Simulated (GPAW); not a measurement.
# disilanedithiol between two Au chains: transmission at several levels

How well does disilanedithiol between two Au chains conduct at low bias, and how far do basis and functional move the answer?

Method: GPAW LCAO, PAW setups; Landauer transmission from Green's functions with principal layers (ASE), zero bias, in GPAW 26.7.0.

## Step 1: The structure

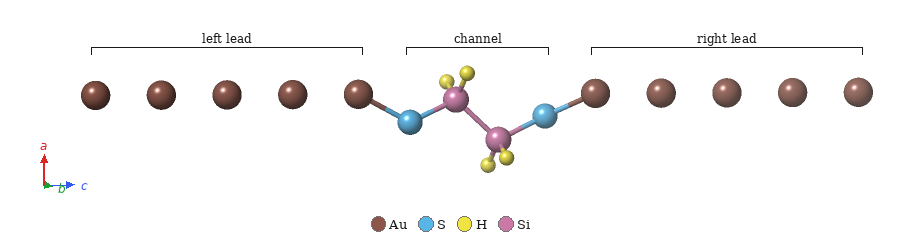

The cell as given, from the side, with the c axis across the page (gold brown, sulfur blue, hydrogen yellow, silicon pink).

The cell holds 18 atoms: 10 Au, 2 S, 4 H and 2 Si. Cell: a = 12.192 Å, b = 10.533 Å, c = 32.779 Å, α = 90.0°, β = 90.0°, γ = 90.0°. Regions: left lead, 5 atoms (5 Au); channel, 8 atoms (2 S, 4 H and 2 Si); right lead, 5 atoms (5 Au). Vacuum lies along a and b. The structure is stacked along c, and the current runs across the ab planes.

## Step 2: GPAW, dzp

Localised orbitals split the wire into layers that couple to their neighbours alone, which is what the Green's function method needs; double zeta with polarisation is the usual level for numbers.

Input file run.py:

```python
import json
import numpy as np
from ase import Atoms
from ase.transport.calculators import TransportCalculator
from gpaw import GPAW, FermiDirac
from gpaw.lcao.tools import get_lcao_hamiltonian
from scipy.linalg import eigh

# The junction with lead layers at both ends, along the third cell vector
device = Atoms(
    ['Au', 'Au', 'Au', 'Au', 'Au', 'S', 'H', 'Si', 'H', 'H', 'Si', 'H', 'S', 'Au', 'Au', 'Au', 'Au', 'Au'],
    positions=[
        [6.09610, 5.26625, 1.30000],
        [6.09610, 5.26625, 3.90000],
        [6.09610, 5.26625, 6.50000],
        [6.09610, 5.26625, 9.10000],
        [6.09610, 5.26625, 11.70000],
        [4.98968, 5.10098, 13.76664],
        [6.51429, 3.25000, 15.49289],
        [5.85271, 4.57097, 15.66138],
        [6.90979, 5.57478, 15.95821],
        [3.25000, 3.47974, 17.09223],
        [4.27838, 4.52348, 17.34688],
        [3.60046, 5.84111, 17.47532],
        [5.18480, 4.10235, 19.25262],
        [6.09610, 5.26625, 21.07947],
        [6.09610, 5.26625, 23.67947],
        [6.09610, 5.26625, 26.27947],
        [6.09610, 5.26625, 28.87947],
        [6.09610, 5.26625, 31.47947]],
    cell=[[12.1922, 0.0, 0.0], [0.0, 10.5325, 0.0], [0.0, 0.0, 32.77947]],
    pbc=True)

# One principal layer of the lead: the first 3 atoms of the device
lead = Atoms(
    ['Au', 'Au', 'Au'],
    positions=[
        [6.09610, 5.26625, 1.30000],
        [6.09610, 5.26625, 3.90000],
        [6.09610, 5.26625, 6.50000]],
    cell=[[12.1922, 0.0, 0.0], [0.0, 10.5325, 0.0], [0.0, 0.0, 7.8]],
    pbc=True)

settings = dict(mode='lcao', basis='dzp', xc='PBE', h=0.2,
                occupations=FermiDirac(0.1), maxiter=250,
                mixer=dict(beta=0.1, nmaxold=8, weight=100.0),
                convergence=dict(density=0.0001))
energies = np.arange(-2, 2 + 1e-9, 0.05)
eta = 0.0001
n1, n2 = 1, 1
# k and -k transmit alike, so half of the mesh across the current serves
mesh = [(i, j) for i in range(n1) for j in range(n2) if (i, j) <= (-i % n1, -j % n2)]
weights = np.array([1 if (i, j) == (-i % n1, -j % n2) else 2 for i, j in mesh]) / (n1 * n2)

# [... helper functions left out ...]
fermi_lead = ground_state(lead, (1, 1, 15), 'lead.txt')
fermi_device = ground_state(device, (1, 1, 3), 'device.txt')
# [... loop over the mesh left out, but for ...]
        # Shift the lead onto the potential of the device's first layer
        shift = ((H[:, 0, 0] - H0[:, 0, 0]) / S0[0, 0]).real.mean()
# [...]
kT = 8.617333e-5 * 200
bias = [0.1, 0.2, 0.5, 1.0, 1.5, 2.0]
# [... integrals and printing left out ...]
```

Started as:

```bash
OMP_NUM_THREADS=1 OPENBLAS_NUM_THREADS=2 python run.py
```

What it wrote:

```text
basis functions: device 222, principal layer 45
Fermi level: lead -5.0620 eV, device -4.9361 eV; lead shifted by -0.0146 eV
largest coupling past the next layer 2.46e-07 eV, largest misfit of the first layer 0.071 eV
  E-E_F (eV)   T (one spin)  [channel counts left out]
    -2.000    2.6996e-01
    -1.950    2.1869e-01
    -1.900    1.5080e-01
    -1.850    8.4349e-02
    -1.800    3.9883e-02
    -1.750    2.0865e-02
    -1.700    1.3150e-01
    -1.650    7.8586e-01
    -1.600    5.8581e-01
    -1.550    5.2791e-01
    -1.500    1.3910e-01
    -1.450    8.9288e-02
    -1.400    6.9646e-02
    -1.350    5.8001e-02
    -1.300    5.1652e-02
    -1.250    4.8042e-02
[...]
1.650    3.2387e-02
     1.700    3.2567e-02
     1.750    3.2819e-02
     1.800    3.3143e-02
     1.850    3.3541e-02
     1.900    3.4013e-02
     1.950    3.4560e-02
     2.000    3.5186e-02
conductance at 200 K: 0.36483 G0 a cell; thermopower 24.19 uV/K
current from the zero-bias T(E) at 0.1 V: 2.8628 uA
current from the zero-bias T(E) at 0.2 V: 6.0401 uA
current from the zero-bias T(E) at 0.5 V: 18.437 uA
current from the zero-bias T(E) at 1.0 V: 32.741 uA
current from the zero-bias T(E) at 1.5 V: 42.088 uA
current from the zero-bias T(E) at 2.0 V: 49.946 uA
```

Wall time 68 s (2 threads of Arm Neoverse V1, shared host); peak memory 1.5 GiB.

This step gave:

* conductance: 0.3648 G₀
* largest coupling past the next principal layer: 2.46e-7 eV
* largest misfit of the first principal layer: 0.07107 eV
* shift that aligns the lead: -0.01459 eV
* basis functions of the junction: 222
* basis functions of a principal layer: 45
* transmission at the Fermi level (one spin): 0.3631

One spin. The transmission, zone mean by energy, zero at the Fermi level:

```csv
energy (eV),"transmission, zone mean"
-2.0000,0.270
-1.7500,0.0209
-1.6500,0.786
-1.5000,0.139
-1.2500,0.0480
-1.0000,0.211
-0.7500,0.516
-0.5000,0.407
-0.2500,0.938
-0.2000,0.997
0.0000,0.363
0.2500,0.126
0.5000,0.0686
0.7500,0.0475
1.0000,0.0382
1.2500,0.0338
1.5000,0.0323
1.7500,0.0328
2.0000,0.0352
```

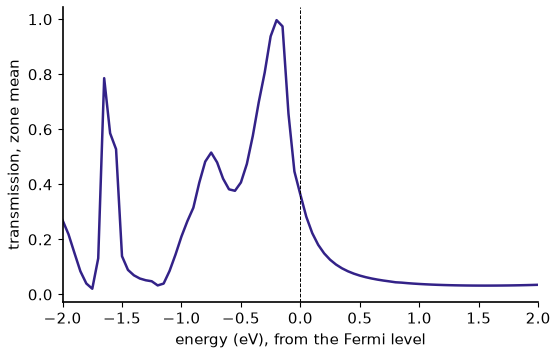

Transmission, zone mean against energy.

Not self-consistent under bias; the bias window is split evenly. The current through one cell, from the zero-bias transmission by bias:

```csv
bias (V),"current through one cell, from the zero-bias transmission (μA)"
0.100,2.86
0.200,6.04
0.500,18.4
1.000,32.7
1.500,42.1
2.000,49.9
```

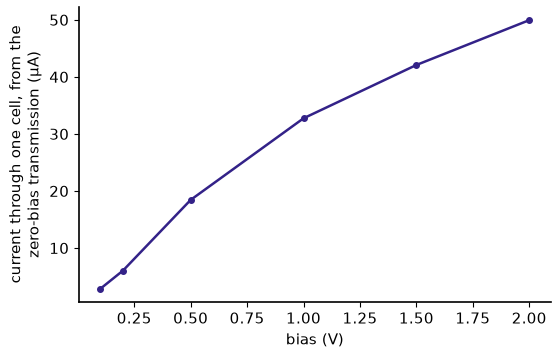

Current through one cell, from the zero-bias transmission, plotted against bias.

Transmission of the three most open eigenchannels against energy, zero at the Fermi level:

```csv
energy (eV),channel 1,channel 2,channel 3
-2.000,0.255,0.0150,6.7e-5
-1.800,0.0369,0.00299,1.4e-5
-1.600,0.586,7.7e-6,1.9e-6
-1.400,0.0688,8.0e-4,6.9e-5
-1.200,0.0324,5.1e-4,4.5e-5
-1.000,0.199,0.0108,0.00117
-0.800,0.472,0.00895,0.00160
-0.600,0.375,0.00665,8.0e-4
-0.400,0.565,0.0106,1.9e-4
-0.200,0.985,0.0119,1.5e-5
0.000,0.363,1.4e-12,0
0.200,0.149,0,0
0.400,0.0843,0,0
0.600,0.0580,0,0
0.800,0.0443,0,0
1.000,0.0382,0,0
1.200,0.0344,0,0
1.400,0.0326,0,0
1.600,0.0323,0,0
1.800,0.0331,0,0
2.000,0.0352,0,0
```

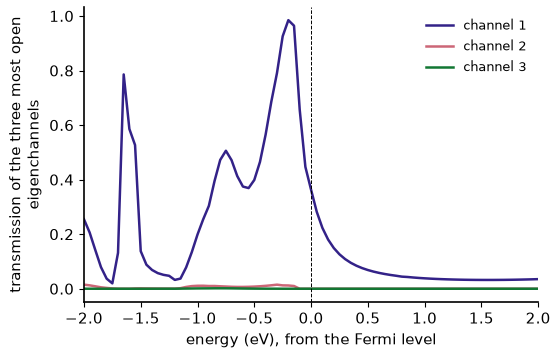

Transmission of the three most open eigenchannels, plotted against energy.

Couplings past the next layer reach 2.5e-7 eV, small enough to drop; the matrix elements of the cell's first layer differ from the bulk lead's by up to 0.071 eV. That layer keeps its own values in the calculation, and only beyond it is the lead taken as perfect. The Fermi levels of lead and junction count from different zeros of potential, one for each periodic cell; with both set to zero, the small remaining shift is what aligns them. Without spin-orbit coupling, which is large for these atoms, channel counts and T are those of the scalar-relativistic bands. By hand: G = 0.3648 × 77.48 μS = 28.3 μS, a resistance of 35.4 kΩ; at 0.1 V a linear junction would pass 2.83 μA, and the integral over the bias window gives 2.86 μA.

## Step 3: Single-zeta polarised basis

One radial function a shell plus polarisation makes the matrices smaller; the question is what that costs.

run.py: that of step 2 with these lines changed.

```diff
@@ -43,3 +43,3 @@
 
-settings = dict(mode='lcao', basis='dzp', xc='PBE', h=0.2,
+settings = dict(mode='lcao', basis='szp(dzp)', xc='PBE', h=0.2,
                 occupations=FermiDirac(0.1), maxiter=250,
```

What it wrote:

```text
basis functions: device 142, principal layer 27
Fermi level: lead -4.9008 eV, device -4.9364 eV; lead shifted by -0.0117 eV
largest coupling past the next layer 2.47e-07 eV, largest misfit of the first layer 0.072 eV
  E-E_F (eV)   T (one spin)  [channel counts left out]
    -2.000    1.2653e-01
    -1.950    9.3010e-02
    -1.900    5.7518e-02
    -1.850    3.2997e-02
    -1.800    2.7014e-02
    -1.750    1.6279e-01
    -1.700    7.2437e-01
    -1.650    3.2564e-01
    -1.600    7.3835e-01
    -1.550    7.9198e-02
    -1.500    4.9378e-02
    -1.450    4.0256e-02
    -1.400    3.4507e-02
    -1.350    2.9945e-02
    -1.300    2.5574e-02
    -1.250    2.0446e-02
[...]
1.650    5.9847e-02
     1.700    6.0954e-02
     1.750    6.2208e-02
     1.800    6.3612e-02
     1.850    6.5175e-02
     1.900    6.6903e-02
     1.950    6.8805e-02
     2.000    7.0893e-02
conductance at 200 K: 0.33458 G0 a cell; thermopower 24.26 uV/K
current from the zero-bias T(E) at 0.1 V: 2.6681 uA
current from the zero-bias T(E) at 0.2 V: 5.9508 uA
current from the zero-bias T(E) at 0.5 V: 18.372 uA
current from the zero-bias T(E) at 1.0 V: 34.673 uA
current from the zero-bias T(E) at 1.5 V: 43.807 uA
current from the zero-bias T(E) at 2.0 V: 54.226 uA
```

Run time: 56 s. Hardware: 2 threads; peak memory 1.5 GiB.

Numbers from this step:

```yaml
conductance: 0.3346 G₀
largest_coupling_past_the_next_principal_layer: 2.47e-7 eV
largest_misfit_of_the_first_principal_layer: 0.07210 eV
shift_that_aligns_the_lead: -0.01173 eV
basis_functions_of_the_junction: 142
basis_functions_of_a_principal_layer: 27
transmission_at_the_fermi_level_one_spin: 0.3304
```

One spin. Transmission, zone mean against energy, zero at the Fermi level:

```csv
energy (eV),"transmission, zone mean"
-2.0000,0.127
-1.7500,0.163
-1.7000,0.724
-1.6000,0.738
-1.5000,0.0494
-1.2500,0.0204
-1.0000,0.260
-0.8000,0.586
-0.7500,0.461
-0.5000,0.441
-0.2500,1.01
0.0000,0.330
0.2500,0.141
0.5000,0.0877
0.7500,0.0672
1.0000,0.0586
1.2500,0.0560
1.5000,0.0574
1.7500,0.0622
2.0000,0.0709
```

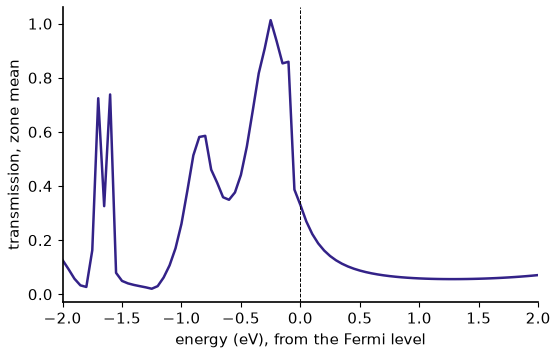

Transmission, zone mean against energy.

Not self-consistent under bias; the bias window is split evenly. The current through one cell, from the zero-bias transmission by bias:

```csv
bias (V),"current through one cell, from the zero-bias transmission (μA)"
0.100,2.67
0.200,5.95
0.500,18.4
1.000,34.7
1.500,43.8
2.000,54.2
```

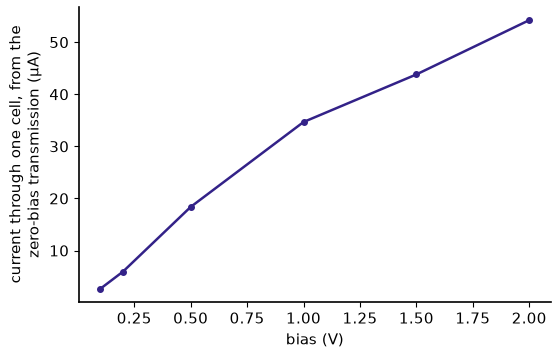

Current through one cell, from the zero-bias transmission, plotted against bias.

The transmission of the three most open eigenchannels by energy, zero at the Fermi level:

```csv
energy (eV),channel 1,channel 2,channel 3
-2.000,0.125,0.00111,1.4e-4
-1.800,0.0269,7.9e-5,2.2e-5
-1.600,0.738,1.4e-5,7.8e-8
-1.400,0.0343,1.4e-4,3.2e-5
-1.200,0.0294,4.5e-4,1.3e-4
-1.000,0.257,0.00205,9.8e-4
-0.800,0.579,0.00406,0.00203
-0.600,0.342,0.00574,0.00122
-0.400,0.667,0.0118,7.6e-4
-0.200,0.921,0.0150,7.2e-5
0.000,0.330,3.1e-12,0
0.200,0.162,0,0
0.400,0.103,0,0
0.600,0.0773,0,0
0.800,0.0648,0,0
1.000,0.0586,0,0
1.200,0.0562,0,0
1.400,0.0564,0,0
1.600,0.0589,0,0
1.800,0.0636,0,0
2.000,0.0709,0,0
```

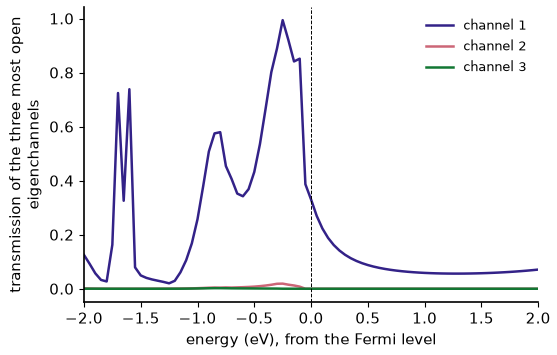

Transmission of the three most open eigenchannels against energy.

The conductance, 0.335 G₀, lies 8.3 % below that of the dzp run.

## Step 4: GPAW, sz: basis = "sz(dzp)"

One function for each valence shell of the setup, as for a first survey of a large system.

run.py: that of step 3 with these lines changed.

```diff
@@ -43,3 +43,3 @@
 
-settings = dict(mode='lcao', basis='szp(dzp)', xc='PBE', h=0.2,
+settings = dict(mode='lcao', basis='sz(dzp)', xc='PBE', h=0.2,
                 occupations=FermiDirac(0.1), maxiter=250,
```

What it wrote:

```text
basis functions: device 80, principal layer 18
Fermi level: lead -4.8429 eV, device -4.8893 eV; lead shifted by -0.0137 eV
largest coupling past the next layer 2.47e-07 eV, largest misfit of the first layer 0.072 eV
  E-E_F (eV)   T (one spin)  [channel counts left out]
    -2.000    1.3406e-01
    -1.950    1.0699e-01
    -1.900    7.5228e-02
[...]
1.950    9.1264e-02
     2.000    9.4477e-02
conductance at 200 K: 0.35351 G0 a cell; thermopower 26.51 uV/K
current from the zero-bias T(E) at 0.1 V: 2.8219 uA
current from the zero-bias T(E) at 0.2 V: 6.2473 uA
current from the zero-bias T(E) at 0.5 V: 18.629 uA
current from the zero-bias T(E) at 1.0 V: 35.818 uA
current from the zero-bias T(E) at 1.5 V: 46.281 uA
current from the zero-bias T(E) at 2.0 V: 56.275 uA
```

The job ended after 49 s (2 threads; peak memory 1.4 GiB).

Numbers from this step:

```
conductance                                 : 0.3535 G₀
largest misfit of the first principal layer : 0.07169 eV
shift that aligns the lead                  : -0.01366 eV
basis functions of the junction             : 80
basis functions of a principal layer        : 18
transmission at the Fermi level (one spin)  : 0.3462
```

The conductance, 0.354 G₀, lies 3.1 % below that of the dzp run.

## Step 5: revPBE in the dzp basis: xc = "revPBE"

Back in the dzp basis, the functional changes from PBE to revPBE, to set the spread between functionals beside that between bases.

run.py: that of step 4 with these lines changed.

```diff
@@ -43,3 +43,3 @@
 
-settings = dict(mode='lcao', basis='sz(dzp)', xc='PBE', h=0.2,
+settings = dict(mode='lcao', basis='dzp', xc='revPBE', h=0.2,
                 occupations=FermiDirac(0.1), maxiter=250,
```

What it wrote:

```text
basis functions: device 222, principal layer 45
Fermi level: lead -4.9482 eV, device -4.8421 eV; lead shifted by -0.0126 eV
largest coupling past the next layer 2.61e-07 eV, largest misfit of the first layer 0.069 eV
  E-E_F (eV)   T (one spin)  [channel counts left out]
    -2.000    2.5402e-01
    -1.950    1.9747e-01
    -1.900    1.2651e-01
[...]
1.950    3.3599e-02
     2.000    3.4159e-02
conductance at 200 K: 0.34224 G0 a cell; thermopower 11.53 uV/K
current from the zero-bias T(E) at 0.1 V: 2.5478 uA
current from the zero-bias T(E) at 0.2 V: 4.5277 uA
current from the zero-bias T(E) at 0.5 V: 15.228 uA
current from the zero-bias T(E) at 1.0 V: 29.373 uA
current from the zero-bias T(E) at 1.5 V: 38.592 uA
current from the zero-bias T(E) at 2.0 V: 46.326 uA
```

Wall time 66 s (2 threads); peak memory 1.5 GiB.

This step gave:

```yaml
conductance: 0.3422 G₀
largest_coupling_past_the_next_principal_layer: 2.61e-7 eV
largest_misfit_of_the_first_principal_layer: 0.06943 eV
shift_that_aligns_the_lead: -0.01261 eV
basis_functions_of_the_junction: 222
basis_functions_of_a_principal_layer: 45
transmission_at_the_fermi_level_one_spin: 0.3514
```

One spin. Transmission, zone mean against energy, zero at the Fermi level:

```csv
energy (eV),"transmission, zone mean"
-2.000,0.254
-1.800,0.0284
-1.650,0.725
-1.600,0.667
-1.400,0.0739
-1.200,0.0372
-1.000,0.205
-0.800,0.480
-0.750,0.511
-0.600,0.375
-0.400,0.565
-0.200,0.995
-0.050,0.434
0.000,0.351
0.200,0.148
0.400,0.0842
0.600,0.0579
0.800,0.0449
1.000,0.0380
1.200,0.0341
1.400,0.0322
1.600,0.0317
1.800,0.0324
2.000,0.0342
```

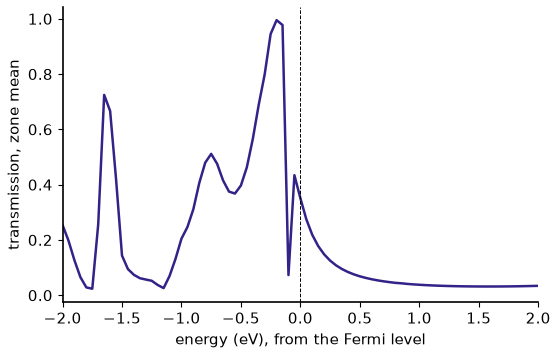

Transmission, zone mean against energy.

The conductance, 0.342 G₀, lies 6.2 % below that of the dzp run. At -0.1 eV T drops to or jumps from 0.0730 where the lead's channel count changes: a band edge of the lead lies in the thermal window, and enters the average.

(Continued in part 2 of 2.)

[Logs are printed without paths, hosts, clocks, repeated set-up lines and the standing remarks that a program may print on its own settings, such as how far it seeks lower states.]

[Hosts, paths, dates, database ids (printed as entryN), source tags and the programs' standing remarks are cut or masked in the printed files.]
